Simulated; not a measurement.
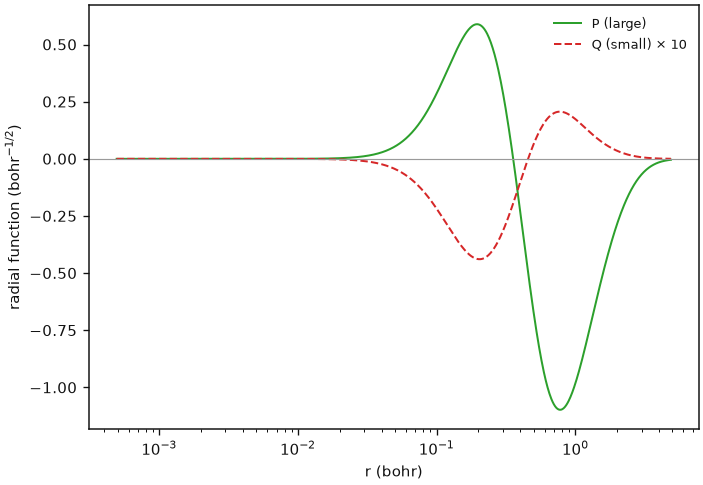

The No³⁺ ion in the configuration [Rn] 5f13 (5f5/2: 6, 5f7/2: 7). All numbers are computed, not measured: Dirac Kohn-Sham, Slater X-alpha with alpha = 0.96, spin-unpolarised, spherical densities, point nucleus (the in-house radial solver).

The plot shows the large and small radial components of one occupied spinor.

> Which spinor (n, l, j) is it?

It is 5f7/2. The spinor has κ = −4: the large component has l = 3 and 1 radial node (r = 0.356 bohr), the small one has l = 4. The small component carries 0.062 % of the norm; ⟨r⟩ = 0.984 bohr and the eigenvalue is −42.2 eV. The nodes of P give n − l − 1 and its extent picks the shell; Q has as many nodes as P for κ < 0 and one more for κ > 0.

Run time: the run behind this took 0.23 s on one thread (processor not recorded).
